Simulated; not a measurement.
# CsBi2H4: one candidate structure, part 2 of 4

Where does CsBi2H4 go from the start given, K2PdBr4 type (P4/mmm, No. 123)?

DFT PBE, scalar-relativistic, plane waves, PAW. The steps go on from the part before.

## Step 3: A loose first relaxation

input.yaml

```yaml
crystal:
  lattice:
    - [6.3740213325, 0.0, 0.0]
    - [0.0, 6.3740213325, 0.0]
    - [0.0, 0.0, 3.7070668001]
  atoms:
    - { symbol: Cs, position: [0.0, 0.0, 0.0] }
    - { symbol: Bi, position: [0.5, 0.0, 0.5] }
    - { symbol: Bi, position: [0.0, 0.5, 0.5] }
    - { symbol: H, position: [0.23323, 0.23323, 0.0] }
    - { symbol: H, position: [0.76677, 0.23323, 0.0] }
    - { symbol: H, position: [0.76677, 0.76677, 0.0] }
    - { symbol: H, position: [0.23323, 0.76677, 0.0] }
basis:
  ecutwfc: 420
kpoints:
  mp_grid: { grid: [4, 4, 6] }
hamiltonian:
  xc: pbe
scf:
  occupations: { method: gaussian, width: 0.1 }
  lower_state_search: "off"
output:
  forces: true
  stress: true
  eigenvalues: true
relax:
  adjacent_minimum: "off"
  f_tol: 0.04
  max_steps: 70
  cell: { stress_tol: 0.4 }
```

The run is started by

```
$ dft run input.yaml --threads 1 --pin off --max-ram 2560MiB --backend cpu --events-out ev --progress --plain --runs-dir out
```

Output:

```text
Warning: RAYON_NUM_THREADS=1 ignored (pool sized by the plan → 1); use --threads N
Engine: dft, aarch64-unknown-linux-gnu
Pseudopotentials: kind: paw
Pseudopotential: Cs, paw, valence charge 9, recommended cutoff 420 eV (normal), Cs.paw
Pseudopotential: Bi, paw, valence charge 15, recommended cutoff 420 eV (normal), Bi.paw
Pseudopotential: H, paw, valence charge 1, recommended cutoff 420 eV (normal), H.paw
Functional definition: PBE
  parameter kappa = 0.804
  parameter beta = 0.06672455060314922
  exchange = pbe_x(kappa = kappa, mu = beta*pi^2/3)
  correlation = pbe_c(beta = beta)
Crystal: 7 atoms, lattice volume = 150.611 Å³
Basis set: ecut = 420 eV, 2969 PW (Γ), exchange–correlation on 90×90×50 points (8 copies of the dense FFT grid, shifted against one another)
Bands: 29, of which v1, the nominal top of the filled ones, is band 22 counted from 1 (21 counted from 0)
Symmetry: 16 space group operations
Space group: P4/mmm (ITA 123), of the structure as read, at distance tolerance 5.3e-5 Å
k-points: 24 of 96
Non-local potential: Cs, projectors of the file, l = 0: 3, l = 1: 2, l = 2: 2, l = 3: 2
Non-local potential: Bi, projectors of the file, l = 0: 2, l = 1: 2, l = 2: 2, l = 3: 2
Non-local potential: H, projectors of the file, l = 0: 2, l = 1: 1
PAW form: soft (Blöchl's): semilocal exchange-correlation on the pseudo side does not see the compensation charge
PAW one-centre angular grid: Cs, 194 points (default); XC on 64 Gauss nodes
PAW one-centre angular grid: Bi, 590 points (default); XC on 64 Gauss nodes
PAW one-centre angular grid: H, 110 points (default); XC on 64 Gauss nodes
Initial density: superposition of atomic densities (neutral atoms: chi_scale 0, normalization atom), corrected by the library's trained network
Initial wavefunctions: pseudopotential atomic-orbital guess
Functional: x = pbe(κ = 0.804, μ = 0.2195149727645171), c = pbe(β = 0.06672455060314922)
SCF iter   1: F=—  HF=-30518.913647 eV  |F-HF|=—  |Δ(HF+E_count)|=         —  Δρ=1.08e-2  dr2=3.04e-1  ethr=1.77e-3  ⟨swp⟩=9.1  Hψ=3639  notcnv=0
preconditioner: auto → LDOS  [metal: Δε(μ)=0.019 eV  Ē_g=8.406 eV  σ=0.100 eV  W_gap=0.10  n_scr=38 (ndim 8)  ℏωp=13.9 eV  f_vac=0.078  D(μ)=3.61/eV (n_scr^D=22)  β→1.0]
SCF iter   2: F=—  HF=-30518.854060 eV  |F-HF|=—  |Δ(HF+E_count)|=   5.96e-2  Δρ=1.50e-3  dr2=4.20e-3  ethr=7.07e-4  ⟨swp⟩=2.0  Hψ=996  notcnv=0  defer=43
SCF iter   3: F=—  HF=-30518.855619 eV  |F-HF|=—  |Δ(HF+E_count)|=   1.56e-3  Δρ=3.87e-4  dr2=2.92e-4  ethr=9.76e-6  ⟨swp⟩=2.7  Hψ=1111  notcnv=0  defer=43
SCF iter   4: F=—  HF=-30518.855685 eV  |F-HF|=—  |Δ(HF+E_count)|=   6.65e-5  Δρ=1.95e-4  dr2=6.59e-5  ethr=6.80e-7  ⟨swp⟩=2.0  Hψ=1172  notcnv=0  defer=43
SCF iter   5: F=—  HF=-30518.855677 eV  |F-HF|=—  |Δ(HF+E_count)|=   8.02e-6  Δρ=2.31e-5  dr2=1.54e-6  ethr=1.53e-7  ⟨swp⟩=2.0  Hψ=1166  notcnv=0  defer=43
SCF iter   6: F=-30518.855677 eV  HF=-30518.855677 eV  |F-HF|=1.94e-8  |Δ(HF+E_count)|=   2.74e-8  Δρ=5.35e-6  dr2=4.74e-8  ethr=2.33e-10  ⟨swp⟩=11.2  Hψ=3893  notcnv=0
SCF 1 converged in 6 iterations: F = -30518.855677 eV  dr2 = 4.74e-8
relax step   1: F+E_penalty+E_count = -30518.85567727 eV  Δ(F+E_penalty+E_count) = +0.000e0 eV  max|allowed force component| = 1.161e0 eV/Å  Δτ_max = 0.0000 Å  P = +1.239 GPa  Ω = 150.611 Å³  (6 SCF iters, dr2 threshold 1.00e-7 eV, accepted)
Crystal: 7 atoms, lattice volume = 149.756 Å³
Basis set: ecut = 420 eV, 2895 PW (Γ), exchange–correlation on 90×90×50 points (8 copies of the dense FFT grid, shifted against one another)
Initial density: handed on by an earlier stage of this run
Initial wavefunctions: those handed on with the density
iter 1 solved again at ethr=3.87e-4 eV; its pass at ethr=3.10e-3 eV (dr2=1.67e-1 eV) is discarded
SCF iter   1: F=—  HF=-30520.268656 eV  |F-HF|=—  |Δ(HF+E_count)|=         —  Δρ=9.00e-3  dr2=1.67e-1  ethr=3.87e-4  ⟨swp⟩=1.0  Hψ=3825  notcnv=0
preconditioner: auto → LDOS  [metal: Δε(μ)=0.023 eV  Ē_g=8.443 eV  σ=0.100 eV  W_gap=0.13  n_scr=30 (ndim 8)  ℏωp=13.9 eV  f_vac=0.069  D(μ)=4.42/eV (n_scr^D=38)  β→1.0]
SCF iter   2: F=—  HF=-30520.235626 eV  |F-HF|=—  |Δ(HF+E_count)|=   3.30e-2  Δρ=1.99e-3  dr2=7.53e-3  ethr=3.87e-4  ⟨swp⟩=2.1  Hψ=901  notcnv=0
SCF iter   3: F=—  HF=-30520.236902 eV  |F-HF|=—  |Δ(HF+E_count)|=   1.28e-3  Δρ=5.44e-4  dr2=7.53e-4  ethr=1.75e-5  ⟨swp⟩=2.7  Hψ=1243  notcnv=0  defer=4
SCF iter   4: F=—  HF=-30520.236845 eV  |F-HF|=—  |Δ(HF+E_count)|=   5.65e-5  Δρ=2.24e-4  dr2=6.25e-5  ethr=1.75e-6  ⟨swp⟩=2.0  Hψ=1183  notcnv=0  defer=4
SCF iter   5: F=—  HF=-30520.236881 eV  |F-HF|=—  |Δ(HF+E_count)|=   3.58e-5  Δρ=5.42e-5  dr2=5.38e-6  ethr=1.45e-7  ⟨swp⟩=2.0  Hψ=1177  notcnv=0  defer=4
SCF iter   6: F=-30520.236882 eV  HF=-30520.236882 eV  |F-HF|=1.38e-7  |Δ(HF+E_count)|=   8.31e-7  Δρ=1.93e-5  dr2=6.16e-7  ethr=1.63e-9  ⟨swp⟩=8.9  Hψ=3590  notcnv=0
SCF 2 converged in 6 iterations: F = -30520.236882 eV  dr2 = 6.16e-7
relax step   2: F+E_penalty+E_count = -30520.23688194 eV  Δ(F+E_penalty+E_count) = -1.381e0 eV  max|allowed force component| = 6.983e-1 eV/Å  Δτ_max = 0.1949 Å  P = -0.320 GPa  Ω = 149.756 Å³  energy of the carried Pulay correction = +3.115e-4 eV  (6 SCF iters, dr2 threshold 7.00e-7 eV, accepted)
Crystal: 7 atoms, lattice volume = 145.327 Å³
Basis set: ecut = 420 eV, 2855 PW (Γ), exchange–correlation on 90×90×50 points (8 copies of the dense FFT grid, shifted against one another)
iter 1 solved again at ethr=6.18e-5 eV; its pass at ethr=3.10e-3 eV (dr2=2.66e-2 eV) is discarded
SCF iter   1: F=—  HF=-30520.985479 eV  |F-HF|=—  |Δ(HF+E_count)|=         —  Δρ=3.99e-3  dr2=2.69e-2  ethr=6.18e-5  ⟨swp⟩=1.5  Hψ=4284  notcnv=0
preconditioner: auto → LDOS  [metal: Δε(μ)=0.007 eV  Ē_g=8.582 eV  σ=0.100 eV  W_gap=0.04  n_scr=30 (ndim 8)  ℏωp=14.1 eV  f_vac=0.064  D(μ)=3.93/eV (n_scr^D=30)  β→1.0]
SCF iter   2: F=—  HF=-30520.980227 eV  |F-HF|=—  |Δ(HF+E_count)|=   5.25e-3  Δρ=9.44e-4  dr2=1.16e-3  ethr=6.18e-5  ⟨swp⟩=2.2  Hψ=929  notcnv=0
SCF iter   3: F=—  HF=-30520.980611 eV  |F-HF|=—  |Δ(HF+E_count)|=   3.84e-4  Δρ=3.37e-4  dr2=2.19e-4  ethr=2.70e-6  ⟨swp⟩=2.0  Hψ=1217  notcnv=0
SCF iter   4: F=—  HF=-30520.980540 eV  |F-HF|=—  |Δ(HF+E_count)|=   7.11e-5  Δρ=9.75e-5  dr2=9.43e-6  ethr=5.09e-7  ⟨swp⟩=2.0  Hψ=1210  notcnv=0
SCF iter   5: F=—  HF=-30520.980541 eV  |F-HF|=—  |Δ(HF+E_count)|=   7.87e-7  Δρ=2.09e-5  dr2=8.88e-7  ethr=1.63e-9  ⟨swp⟩=7.9  Hψ=3779  notcnv=0
SCF iter   6: F=-30520.980541 eV  HF=-30520.980541 eV  |F-HF|=8.66e-9  |Δ(HF+E_count)|=   2.85e-7  Δρ=6.63e-6  dr2=7.32e-8  ethr=1.63e-9  ⟨swp⟩=5.8  Hψ=2771  notcnv=0
SCF 3 converged in 6 iterations: F = -30520.980541 eV  dr2 = 7.32e-8
relax step   3: F+E_penalty+E_count = -30520.98054139 eV  Δ(F+E_penalty+E_count) = -7.437e-1 eV  max|allowed force component| = 3.257e-1 eV/Å  Δτ_max = 0.1371 Å  P = -0.730 GPa  Ω = 145.327 Å³  energy of the carried Pulay correction = +1.953e-3 eV  (6 SCF iters, dr2 threshold 7.00e-7 eV, accepted)
Crystal: 7 atoms, lattice volume = 139.772 Å³
Basis set: ecut = 420 eV, 2763 PW (Γ), exchange–correlation on 90×90×50 points (8 copies of the dense FFT grid, shifted against one another)
iter 1 solved again at ethr=2.55e-5 eV; its pass at ethr=3.10e-3 eV (dr2=1.10e-2 eV) is discarded
SCF iter   1: F=—  HF=-30521.236870 eV  |F-HF|=—  |Δ(HF+E_count)|=         —  Δρ=2.62e-3  dr2=1.15e-2  ethr=2.55e-5  ⟨swp⟩=1.6  Hψ=4412  notcnv=0
preconditioner: auto → LDOS  [insulator: Δε(μ)=0.130 eV  Ē_g=8.819 eV  σ=0.100 eV  W_gap=0.53  n_scr=30 (ndim 8)  ℏωp=14.4 eV  f_vac=0.059  D(μ)=3.30/eV (n_scr^D=14)  ε∞_Penn≈3.7  β→1.0]
SCF iter   2: F=—  HF=-30521.233722 eV  |F-HF|=—  |Δ(HF+E_count)|=   3.15e-3  Δρ=8.25e-4  dr2=6.30e-4  ethr=2.55e-5  ⟨swp⟩=2.0  Hψ=965  notcnv=0
SCF iter   3: F=—  HF=-30521.233814 eV  |F-HF|=—  |Δ(HF+E_count)|=   9.16e-5  Δρ=2.57e-4  dr2=1.01e-4  ethr=1.47e-6  ⟨swp⟩=2.0  Hψ=1214  notcnv=0
SCF iter   4: F=—  HF=-30521.233808 eV  |F-HF|=—  |Δ(HF+E_count)|=   5.69e-6  Δρ=1.01e-4  dr2=1.25e-5  ethr=2.34e-7  ⟨swp⟩=2.0  Hψ=1204  notcnv=0
SCF iter   5: F=—  HF=-30521.233805 eV  |F-HF|=—  |Δ(HF+E_count)|=   3.13e-6  Δρ=2.45e-5  dr2=9.74e-7  ethr=2.91e-8  ⟨swp⟩=2.0  Hψ=1062  notcnv=0
SCF iter   6: F=-30521.233805 eV  HF=-30521.233805 eV  |F-HF|=1.69e-8  |Δ(HF+E_count)|=   4.45e-8  Δρ=4.59e-6  dr2=3.61e-8  ethr=1.63e-9  ⟨swp⟩=6.5  Hψ=3106  notcnv=0
SCF 4 converged in 6 iterations: F = -30521.233805 eV  dr2 = 3.61e-8
relax step   4: F+E_penalty+E_count = -30521.23380503 eV  Δ(F+E_penalty+E_count) = -2.533e-1 eV  max|allowed force component| = 1.103e-1 eV/Å  Δτ_max = 0.0760 Å  P = +0.178 GPa  Ω = 139.772 Å³  energy of the carried Pulay correction = +4.083e-3 eV  (6 SCF iters, dr2 threshold 7.00e-7 eV, accepted)
Crystal: 7 atoms, lattice volume = 139.224 Å³
Basis set: ecut = 420 eV, 2755 PW (Γ), exchange–correlation on 90×90×50 points (8 copies of the dense FFT grid, shifted against one another)
iter 1 solved again at ethr=3.17e-6 eV; its pass at ethr=3.10e-3 eV (dr2=1.36e-3 eV) is discarded
SCF iter   1: F=—  HF=-30521.250651 eV  |F-HF|=—  |Δ(HF+E_count)|=         —  Δρ=9.08e-4  dr2=1.48e-3  ethr=3.17e-6  ⟨swp⟩=2.3  Hψ=3596  notcnv=0
preconditioner: auto → LDOS  [metal: Δε(μ)=0.094 eV  Ē_g=8.833 eV  σ=0.100 eV  W_gap=0.46  n_scr=30 (ndim 8)  ℏωp=14.4 eV  f_vac=0.056  D(μ)=3.41/eV (n_scr^D=14)  β→1.0]
SCF iter   2: F=—  HF=-30521.250330 eV  |F-HF|=—  |Δ(HF+E_count)|=   3.21e-4  Δρ=2.02e-4  dr2=6.61e-5  ethr=3.17e-6  ⟨swp⟩=2.0  Hψ=906  notcnv=0
SCF iter   3: F=—  HF=-30521.250337 eV  |F-HF|=—  |Δ(HF+E_count)|=   7.21e-6  Δρ=6.13e-5  dr2=6.25e-6  ethr=1.54e-7  ⟨swp⟩=2.0  Hψ=1045  notcnv=0
SCF iter   4: F=-30521.250336 eV  HF=-30521.250336 eV  |F-HF|=1.96e-7  |Δ(HF+E_count)|=   9.21e-7  Δρ=1.55e-5  dr2=3.79e-7  ethr=1.63e-9  ⟨swp⟩=7.2  Hψ=3686  notcnv=0
SCF 5 converged in 4 iterations: F = -30521.250336 eV  dr2 = 3.79e-7
relax step   5: F+E_penalty+E_count = -30521.25033592 eV  Δ(F+E_penalty+E_count) = -1.653e-2 eV  max|allowed force component| = 3.542e-2 eV/Å  Δτ_max = 0.0387 Å  P = +0.160 GPa  Ω = 139.224 Å³  energy of the carried Pulay correction = +4.298e-3 eV  (4 SCF iters, dr2 threshold 7.00e-7 eV, accepted)
Crystal: 7 atoms, lattice volume = 139.342 Å³
Basis set: ecut = 420 eV, 2743 PW (Γ), exchange–correlation on 90×90×50 points (8 copies of the dense FFT grid, shifted against one another)
iter 1 solved again at ethr=1.77e-6 eV; its pass at ethr=3.10e-3 eV (dr2=7.61e-4 eV) is discarded
SCF iter   1: F=—  HF=-30521.253678 eV  |F-HF|=—  |Δ(HF+E_count)|=         —  Δρ=6.61e-4  dr2=8.11e-4  ethr=1.77e-6  ⟨swp⟩=2.4  Hψ=3717  notcnv=0
preconditioner: auto → LDOS  [metal: Δε(μ)=0.043 eV  Ē_g=8.817 eV  σ=0.100 eV  W_gap=0.23  n_scr=30 (ndim 8)  ℏωp=14.4 eV  f_vac=0.053  D(μ)=3.46/eV (n_scr^D=14)  β→1.0]
SCF iter   2: F=—  HF=-30521.253501 eV  |F-HF|=—  |Δ(HF+E_count)|=   1.77e-4  Δρ=1.57e-4  dr2=3.85e-5  ethr=1.77e-6  ⟨swp⟩=2.0  Hψ=838  notcnv=0
SCF iter   3: F=—  HF=-30521.253514 eV  |F-HF|=—  |Δ(HF+E_count)|=   1.30e-5  Δρ=7.21e-5  dr2=8.06e-6  ethr=8.95e-8  ⟨swp⟩=2.0  Hψ=1219  notcnv=0
SCF iter   4: F=-30521.253512 eV  HF=-30521.253512 eV  |F-HF|=9.53e-8  |Δ(HF+E_count)|=   2.18e-6  Δρ=1.91e-5  dr2=3.73e-7  ethr=9.45e-10  ⟨swp⟩=5.8  Hψ=4067  notcnv=0
SCF 6 converged in 4 iterations: F = -30521.253512 eV  dr2 = 3.73e-7
relax step   6: F+E_penalty+E_count = -30521.25351222 eV  Δ(F+E_penalty+E_count) = -3.176e-3 eV  max|allowed force component| = 2.221e-3 eV/Å  Δτ_max = 0.0235 Å  P = -0.039 GPa  Ω = 139.342 Å³  energy of the carried Pulay correction = +4.251e-3 eV  (4 SCF iters, dr2 threshold 4.06e-7 eV, accepted)
Basis set: ecut = 420 eV, 2743 PW (Γ), exchange–correlation on 90×90×48 points (8 copies of the dense FFT grid, shifted against one another)
Initial wavefunctions: pseudopotential atomic-orbital guess (no wavefunctions were taken with the density)
iter 1 solved again at ethr=4.63e-7 eV; its pass at ethr=3.10e-3 eV (dr2=1.99e-4 eV) is discarded
SCF iter   1: F=—  HF=-30521.249734 eV  |F-HF|=—  |Δ(HF+E_count)|=         —  Δρ=2.97e-4  dr2=5.78e-6  ethr=4.63e-7  ⟨swp⟩=3.2  Hψ=5661  notcnv=0
preconditioner: auto → LDOS  [metal: Δε(μ)=0.047 eV  Ē_g=8.820 eV  σ=0.100 eV  W_gap=0.25  n_scr=30 (ndim 8)  ℏωp=14.4 eV  f_vac=0.053  D(μ)=3.45/eV (n_scr^D=14)  β→1.0]
SCF iter   2: F=—  HF=-30521.252159 eV  |F-HF|=—  |Δ(HF+E_count)|=   2.42e-3  Δρ=9.70e-6  dr2=1.44e-7  ethr=1.34e-8  ⟨swp⟩=2.2  Hψ=1130  notcnv=0
SCF iter   3: F=—  HF=-30521.252171 eV  |F-HF|=—  |Δ(HF+E_count)|=   1.21e-5  Δρ=3.08e-6  dr2=1.61e-8  ethr=1.04e-11  ⟨swp⟩=9.0  Hψ=4142  notcnv=0
SCF iter   4: F=-30521.252171 eV  HF=-30521.252171 eV  |F-HF|=2.95e-10  |Δ(HF+E_count)|=   3.07e-9  Δρ=9.99e-7  dr2=1.39e-9  ethr=1.04e-11  ⟨swp⟩=4.9  Hψ=2467  notcnv=0
SCF 7 converged in 4 iterations: F = -30521.252171 eV  dr2 = 1.39e-9
relax step   7: F+E_penalty+E_count = -30521.25217111 eV  Δ(F+E_penalty+E_count) = +1.341e-3 eV  max|allowed force component| = 2.283e-3 eV/Å  Δτ_max = 0.0000 Å  P = -0.051 GPa  Ω = 139.342 Å³  stress off target by 9.98e-2 GPa  SCF on the basis re-selected at this cell (its energy is not comparable with the rows above)  (4 SCF iters)
basis re-selected at this cell: Δ(F+E_penalty+E_count) = +1.341e-3 eV, ΔP = -0.012 GPa vs the last step (what re-selecting the basis moved, of the pressure what is left beyond the Pulay correction that the steps carried, after the strain that the cell walked since its last selection, with what the two solves' SCF thresholds leave and, on support functions, any second-order correction that the steps lacked; it is no measure of the basis error at this ecutwfc). The dense FFT grid was sized anew with the basis: this SCF ran on 45×45×24 points, the steps before it on 45×45×25, so part of this shift can come from that change (see relax.cell in the input reference). This SCF's stress stands 9.98e-2 GPa from its target on what of the cell is left free (relax.cell.stress_tol is 4.00e-1 GPa) and its largest allowed force component is 2.28e-3 eV/Å (relax.f_tol is 4.00e-2 eV/Å): within both
SCF converged after 4 iterations
Free energy (F): -30521.252171 eV
Harris-Foulkes:  -30521.252171 eV  (|F-HF|=2.95e-10)
Internal energy: -30521.234938 eV  (E = F + TS)
E sigma→0 (E₀):  -30521.243554 eV
Entropy (-TS):   -0.017234 eV (-2.462 meV/atom)
Fermi energy:    6.596181 eV
--- Per-component energies (eV) ---
  E_band       = -341.674473
  E_kinetic    = 794.194077
  E_local      = -3896.141766  (includes V_loc(G=0)·N_el)
  E_nonlocal   = 1156.025768
  E_hartree    = 1328.343829
  E_xc         = -509.687458
  E_vxc        = -457.327302  (∫ρ·V_xc dr)
  E_paw        = -26394.586467  (= ΣΔE_a)
  E_vpaw       = -595.109138  (= ΣTr[D̂ρ^β])
  E_aug_tail   = -0.004580  (compensation charges beyond the density's cutoff)
  E_ewald      = -2999.378342
  E_smearing   = -0.017234  (= −TS)
  E_closure    = 0.000000  (closes the sum)
  Σ components = -30521.252171   (vs F -30521.252171, Δ=0.00e0)
--- Forces (eV/Å), atoms counted from 1 ---
  atom   1  Cs     0.00000000     0.00000000     0.00000000
  atom   2  Bi     0.00000000    -0.00000000     0.00000000
  atom   3  Bi     0.00000000    -0.00000000     0.00000000
  atom   4  H      0.00228275     0.00228275     0.00000000
  atom   5  H     -0.00228275     0.00228275     0.00000000
  atom   6  H     -0.00228275    -0.00228275     0.00000000
  atom   7  H      0.00228275    -0.00228275     0.00000000
  max |Σ_I F_I| component: 4.34e-19 eV/Å
--- Stress (GPa, compression-positive) ---
       -0.026257       0.000000       0.000000
        0.000000      -0.026257       0.000000
        0.000000       0.000000      -0.099768
  P = ⅓ Tr σ = -0.0508 GPa (-0.508 kbar)
--- Band table (eV; the first three rows and the last of 24) ---
  k-point 0: bands = ["-16.7499", "-16.7476", "-16.5477", "-16.5316", "-16.5300", "-16.5299", "-16.5299", "-16.5193", "-16.4495", "-16.4495", "-15.2517", "-5.2475", "-4.8913", "-2.6612", "-2.6612", "0.0847", "2.9789", "2.9789", "4.4266", "4.7990", "6.1251", "6.1251", "10.0004", "10.1942", "10.1942", "10.8528", "11.2966", "11.6898", "11.8995"]
  k-point 1: bands = ["-16.6776", "-16.6751", "-16.5556", "-16.5556", "-16.5348", "-16.5269", "-16.5225", "-16.5168", "-16.4763", "-16.4763", "-15.0868", "-4.9057", "-4.5346", "-2.4382", "-2.4382", "-1.1745", "3.3189", "3.3189", "4.6188", "4.6502", "6.3347", "6.3347", "8.4139", "8.6756", "9.4420", "9.4420", "11.2717", "12.2958", "12.4136"]
  k-point 2: bands = ["-16.6065", "-16.6065", "-16.5739", "-16.5703", "-16.5292", "-16.5292", "-16.5207", "-16.5117", "-16.4687", "-16.4631", "-14.7177", "-4.1810", "-3.5703", "-2.8250", "-1.9272", "-1.9272", "3.0060", "4.2335", "4.2335", "4.7005", "5.1852", "6.3747", "6.3747", "7.3995", "8.0168", "8.0168", "12.2668", "12.6387", "12.6387"]
  k-point 23: bands = ["-16.6334", "-16.6299", "-16.5640", "-16.5532", "-16.5532", "-16.5532", "-16.5134", "-16.5134", "-16.4007", "-16.4007", "-14.4953", "-4.0613", "-2.9914", "-2.9914", "-1.8018", "-1.8018", "2.8499", "2.8499", "4.0965", "5.3122", "6.0553", "6.4322", "7.0721", "7.0721", "7.4543", "8.2399", "9.4821", "9.4821", "10.8459"]
--- Relaxed structure (6 steps of the walk, 6 accepted, 1 SCFs on fresh bases) ---
  F+E_penalty+E_count = -30521.25217111 eV   max|allowed force component| = 2.283e-3 eV/Å   (the final SCF, on the basis selected at the relaxed cell)
  cell:  # Å, volume = 139.3423 Å³
    - [6.580623371834603, 2.3072864691077778e-33, 0.0]
    - [1.3843718814646667e-33, 6.580623371834603, 0.0]
    - [0.0, 0.0, 3.2177241156331093]
  atoms:
    - { symbol: Cs, position: [-5.443105334874748e-19, -6.998278287696095e-19, 0.0] }
    - { symbol: Bi, position: [0.5, -6.998278287696094e-19, 0.5] }
    - { symbol: Bi, position: [-5.4431053348747355e-19, 0.5, 0.5] }
    - { symbol: H, position: [0.28538724146592775, 0.28538724146592775, 0.0] }
    - { symbol: H, position: [0.7146127585340722, 0.28538724146592775, 0.0] }
    - { symbol: H, position: [0.7146127585340722, 0.7146127585340722, 0.0] }
    - { symbol: H, position: [0.28538724146592775, 0.7146127585340722, 0.0] }
```

Run time: 47 s. Hardware: 1 thread of Arm Neoverse V2, shared host; peak memory 0.43 GiB.

Relaxation path:

| step | energy from step 1 (eV/cell) | largest force component (eV/Å) | pressure (GPa) | volume (Å³) |
| --- | --- | --- | --- | --- |
| 1 | 0.0000 | 1.1611 | 1.24 | 150.61 |
| 2 | -1.3812 | 0.6983 | -0.32 | 149.76 |
| 3 | -2.1249 | 0.3257 | -0.73 | 145.33 |
| 4 | -2.3781 | 0.1103 | 0.18 | 139.77 |
| 5 | -2.3947 | 0.0354 | 0.16 | 139.22 |
| 6 | -2.3978 | 0.0022 | -0.04 | 139.34 |
| 7 | -2.3965 | 0.0023 | -0.05 | 139.34 |

Step 1 is the start. Step 7 repeats the geometry before it on a plane-wave basis chosen anew for that cell, so its energy need not be comparable with the rows above.

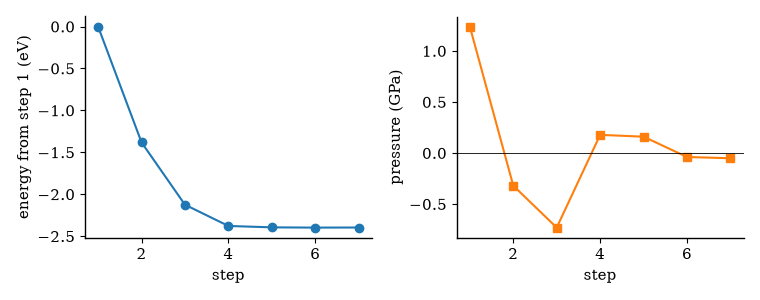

Energy and pressure along the relaxation.

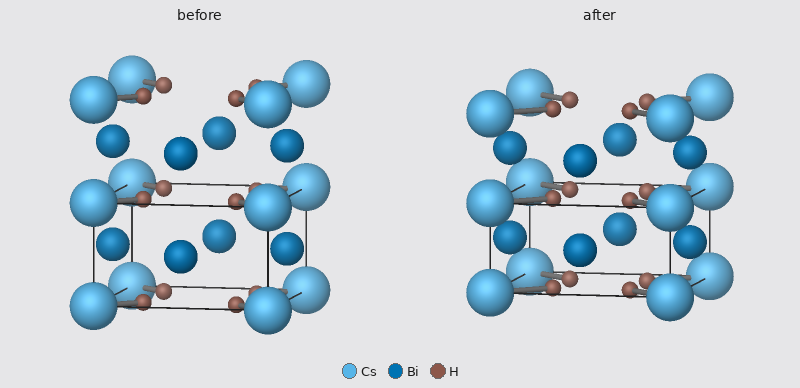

Before and after, at one scale.

|  | before | after | change |
| --- | --- | --- | --- |
| a (Å) | 6.374 | 6.581 | +3.2 % |
| b (Å) | 6.374 | 6.581 | +3.2 % |
| c (Å) | 3.707 | 3.218 | -13.2 % |
| volume (Å³/atom) | 21.52 | 19.91 | -7.5 % |
| shortest distance (Å) | 2.102 | 2.656 | +26.3 % |
| space group (0.01 Å) | P4/mmm | P4/mmm | same |

The run keeps the 16 symmetry operations of the start, so it could not have lowered the symmetry.

(Continued in part 3 of 4.)
